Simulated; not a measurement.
LiBr

The calculation's input:

```
crystal:
  periodic: [false, false, false]
  atoms:
    - {symbol: Li, position_ang: [0.000000, -0.000000, -1.085784]}
    - {symbol: Br, position_ang: [-0.000000, 0.000000, 1.085784]}
basis:
  gaussian: {orbitals: "def2-TZVPPD.json"}
hamiltonian: {xc: pbe0, dispersion: d4}
output: {orbitals: {seedname: orbitals}}
```

Launched as:

```sh
dft run in.yaml --threads 2 --pin off --events-out ev --progress --plain --max-ram 5222MiB
```

Geometry: PBE0-D4/def2-TZVP.

All numbers below come from RKS PBE0-D4/def2-TZVPPD.

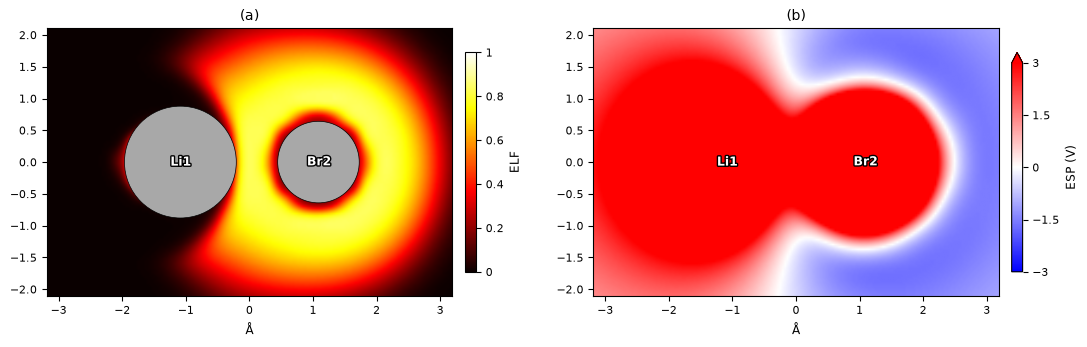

Figure 1. (a) electron localisation function; (b) molecular electrostatic potential on a plane that holds the molecular axis. Grey discs cover the atomic cores in the ELF map.

> What do the fields say about this system?

- The plane passes through Li and Br nuclei.
- Li–Br (2.17 Å): the ELF peaks at about 0.85 in the valence shell of Br, 1.1 Å from its nucleus, and falls to about 0.10 next to Li; a closed-shell, largely ionic contact.
- In this plane, outside the dense part of the molecule, the potential is most negative (−1.7 V) near Br2.

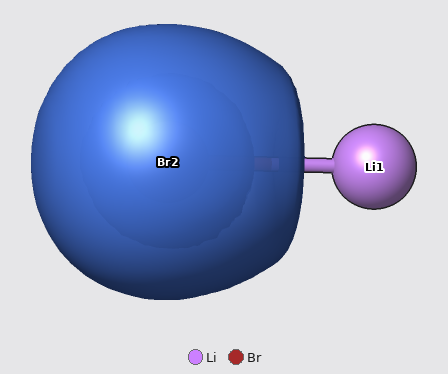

Figure 2. Isosurface of the ELF at 0.75 (blue), seen from one side. Core shells and regions of very low density are left out.

> Where are the electrons localised?

At this value the surface marks out one region wrapped around Br (its valence shell).

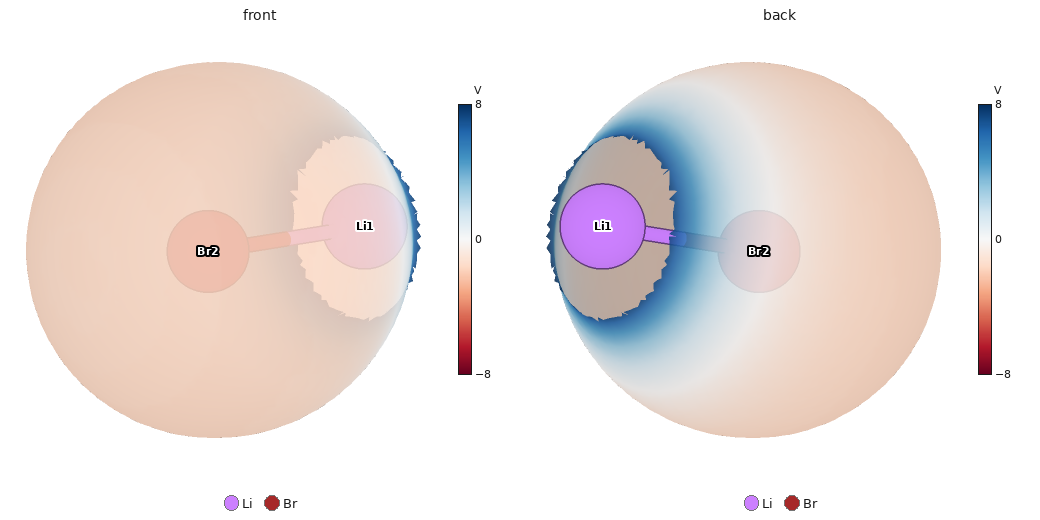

Figure 3. The molecular electrostatic potential painted on the density surface at 0.004 e/bohr³, seen from the front and from behind; red is negative and blue positive.

> Describe the electrostatic potential map.

The most negative region (about −1.7 V) lies over Br2, the most positive (about +7.0 V) over Li1.

The PBE0-D4/def2-TZVPPD run behind this (2 atoms in its input) took 0.6 s of wall time on 2 threads of Arm Neoverse V2. The host was shared with other jobs. The program was a development build.
